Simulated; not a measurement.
**FGeH3OSi: rigid torsion scan from a Python script**

A script is to give a rigid torsion scan; the system is FGeH3OSi. SMILES: [F][Ge][O][SiH3].

Program: an electronic-structure code through its Python package. Level of theory: PBE0/def2-SVP. These are calculated values, not measurements.

### Step 1. The system

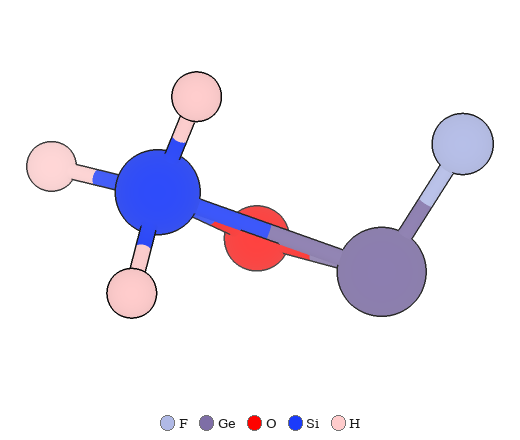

The structure that the script starts from, seen from a chosen angle (fluorine light blue, germanium purple, oxygen red, silicon blue, hydrogen pink).

No structure file is read: the coordinates are typed or built in the script.

### Step 2. Script

Input file torsion.py:

```python
"""Energy of FGeH3OSi as one group turns about a bond."""

import dft as az
from ase import Atoms

atoms = Atoms(["F", "Ge", "O", "Si", "H", "H", "H"], positions=[
    [1.3507, -2.2279, 0.987],
    [-0.3522, -1.5907, 1.049],
    [-0.8135, -0.8204, -0.5235],
    [-0.1091, 0.7961, -0.403],
    [-0.492, 1.4938, -1.6632],
    [-0.8264, 1.5063, 0.7199],
    [1.3038, 0.7747, -0.2118],
])

# relax first, so that the scan starts from a minimum
first = (
    az.Crystal.molecule_from_ase(atoms).calculation()
    .basis(gaussian="def2-SVP")
    .functional("pbe0")
    .relax(force_tolerance=0.02, max_steps=80)
)
atoms.positions = first.run(threads=1, pin="off").report["positions_ang"]

start = atoms.get_dihedral(4, 3, 2, 1)
energies = {}
for turn in range(0, 360, 40):
    turned = atoms.copy()
    turned.set_dihedral(4, 3, 2, 1, start + turn, indices=[0, 1, 2])
    setup = az.Crystal.molecule_from_ase(turned).calculation()
    setup = setup.basis(gaussian="def2-SVP").functional("pbe0")
    energies[round((start + turn) % 360)] = setup.run(threads=1, pin="off").report["free_energy_ev"]
floor = min(energies.values())
print("dihedral H4-Si3-O2-Ge1 (deg)   E - E(min) (kcal/mol)")
for angle, e in sorted(energies.items()):
    print(f"{angle:8d} {23.060548 * (e - floor):14.3f}  " + "#" * int(30 * (e - floor) / max(max(energies.values()) - floor, 1e-9)))
```

### Step 3. The calls as engine input

The engine receives this input (first run):

```yaml
crystal:
  periodic: [false, false, false]
  atoms:
    - { symbol: F, position_ang: [1.3507, -2.2279, 0.987] }
    - { symbol: Ge, position_ang: [-0.3522, -1.5907, 1.049] }
    - { symbol: O, position_ang: [-0.8135, -0.8204, -0.5235] }
    - { symbol: Si, position_ang: [-0.1091, 0.7961, -0.403] }
    - { symbol: H, position_ang: [-0.492, 1.4938, -1.6632] }
    - { symbol: H, position_ang: [-0.8264, 1.5063, 0.7199] }
    - { symbol: H, position_ang: [1.3038, 0.7747, -0.2118] }
basis:
  gaussian:
    orbitals: def2-SVP
hamiltonian:
  xc: pbe0
relax:
  f_tol: 0.02
  max_steps: 80
```

### Step 4. Launch

Launch:

```bash
python torsion.py
```

What it wrote:

```text
dihedral H4-Si3-O2-Ge1 (deg)   E - E(min) (kcal/mol)
      20          1.190  ##############################
      60          0.291  #######
     100          0.920  #######################
     140          0.826  ####################
     180          0.000
     220          0.813  ####################
     260          0.933  #######################
     300          0.290  #######
     340          1.176  #############################
```

It took 1.9 min on 1 thread of Arm Neoverse V1, shared host; peak memory 0.27 GiB.

### Step 5. Path of the relaxation of run 0

The steps of the relaxation:

| step | E - E(step 1) (eV) | largest force component (eV/Å) |
| --- | --- | --- |
| 1 | 0.0000 | 2.7589 |
| 2 | -0.3998 | 1.6242 |
| 3 | -0.5450 | 1.1358 |
| 4 | -0.6698 | 1.0403 |
| 5 | -0.7746 | 0.2890 |
| 6 | -0.8019 | 0.3514 |
| 7 | -0.8180 | 0.0526 |
| 8 | -0.8292 | 0.1564 |
| 9 | -0.8283 | 0.4785 |
| 10 | -0.8380 | 0.0965 |
| 11 | -0.8429 | 0.1172 |
| 12 | -0.8441 | 0.1620 |
| 13 | -0.8473 | 0.0678 |
| 14 | -0.8502 | 0.1963 |
| 15 | -0.8525 | 0.2869 |
| 16 | -0.8624 | 0.0572 |
| 17 | -0.8645 | 0.1010 |
| 18 | -0.8655 | 0.0816 |
| 19 | -0.8658 | 0.0262 |
| 20 | -0.8658 | 0.0057 |

Step 1 is the start. Step 9 was tried and not accepted.

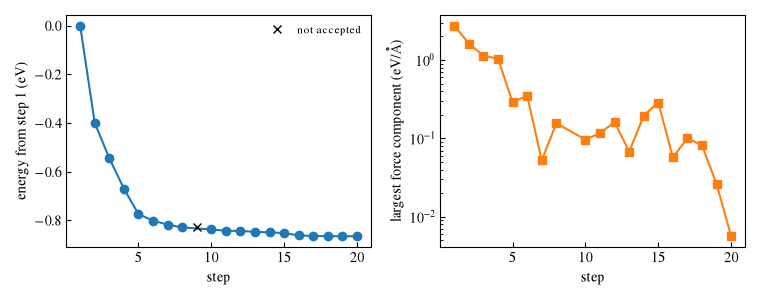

Energy and largest force along the relaxation.

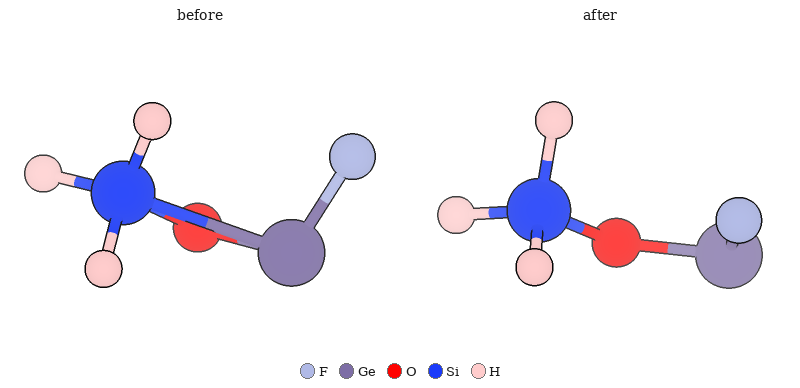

The structure before (left) and after (right) the relaxation, drawn at the same scale.

Before: Bond lengths: F1–Ge2 1.819 Å, Ge2–O3 1.811 Å, O3–Si4 1.767 Å, Si4–H5 1.490 Å, Si4–H6 1.510 Å, Si4–H7 1.426 Å. Angles: F1–Ge2–O3 111.0°, Ge2–O3–Si4 103.2°, O3–Si4–H5 105.6°, O3–Si4–H6 107.0°, O3–Si4–H7 113.0°, H5–Si4–H6 106.7°, H5–Si4–H7 112.0°, H6–Si4–H7 112.2°.

After: Bond lengths: F1–Ge2 1.767 Å, Ge2–O3 1.773 Å, O3–Si4 1.679 Å, Si4–H5 1.490 Å, Si4–H6 1.492 Å, Si4–H7 1.492 Å. Angles: F1–Ge2–O3 96.5°, Ge2–O3–Si4 135.3°, O3–Si4–H5 107.5°, O3–Si4–H6 110.6°, O3–Si4–H7 110.6°, H5–Si4–H6 109.2°, H5–Si4–H7 109.3°, H6–Si4–H7 109.5°.

Run 0 is this relaxation; the runs after it count from 1.

### Step 6. What each run gave

One row for each of the 9 runs:

```
run  turn (°)  energy from run 1 (eV)  SCF cycles  CPU time (s)
  1         0                  0.0000          16             3
  2        40                  0.0352          16             3
  3        80                  0.0404          16             3
  4       120                  0.0126          16             3
  5       160                  0.0510          16             3
  6       200                  0.0516          16             3
  7       240                  0.0126          16             3
  8       280                  0.0399          16             3
  9       320                  0.0358          16             3
```

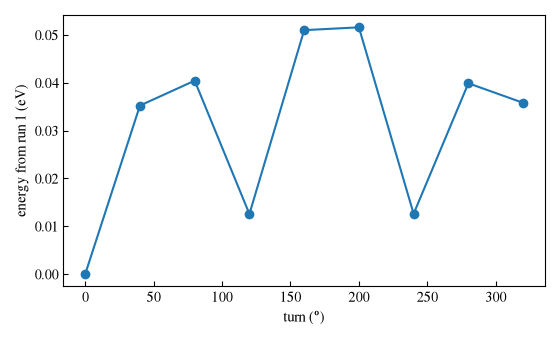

Energy against turn; lines join the points.

### Step 7. What came out

| quantity | value |
| --- | --- |
| runs compared | 9 |
| range of energy | 0.052 eV |
| lowest point, turn (°) | 0 |

The lowest point lies at a turn of 0°, the highest 0.052 eV (5.0 kJ/mol) above it at 200°. The grid can miss the true lowest and highest points, and the rest of the molecule is held rigid. Run 0: The relaxation took 18 moves; the largest shift is 1.004 Å, of atom 1 (F). So large a move can change the bonding: the results belong to the relaxed structure. The scan is rigid and the energies are electronic, in a modest basis. With rigid groups the curve can differ much from the relaxed path, the start wasn't checked as a minimum of this torsion, and equivalent turns needn't return to the same energy.
